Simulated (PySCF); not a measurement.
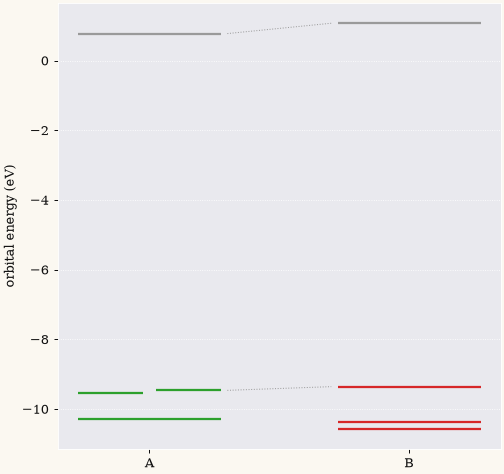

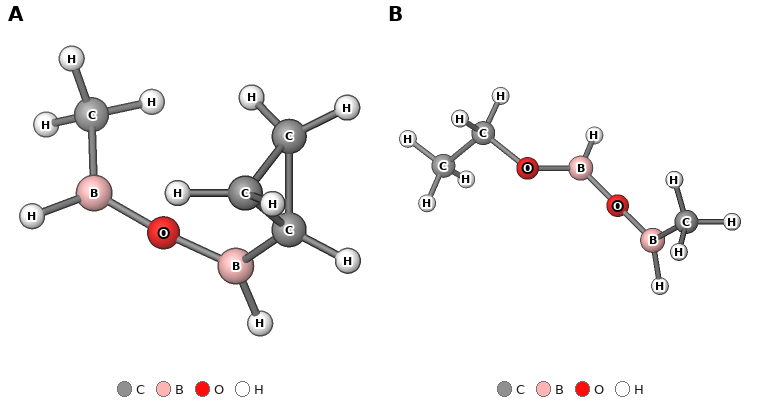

Related molecules: A is C₄H₁₀B₂O, SMILES CBOBC1CC1; B is C₃H₁₀B₂O₂, SMILES CBOBOCC. Frontier orbital energies, CAM-B3LYP/def2-SVPD, PySCF 2.14.0, at a GFN2-xTB geometry (no frequency check); drawn are at most three filled levels and, in grey, the LUMO with any level within 0.03 eV of it; dotted lines join the HOMOs and the LUMOs.

Q: What does the change do to the frontier levels?

A: From A to B the HOMO rises by 0.11 eV and the LUMO rises by 0.30 eV, so the separation goes from 10.24 to 10.43 eV.

Caveats, for all or some of the runs: empty levels above zero depend strongly on the basis; one conformer of a flexible molecule; the tight-binding geometry is rougher than a DFT one and adds to the error.

Timing: of two timed runs behind this (TDDFT CAM-B3LYP/def2-SVPD; inputs of 17 atoms), the shorter needed 55 s of wall time and the longer 60 s, on one thread of Arm Neoverse V1. The hosts were shared, so the times are rough.
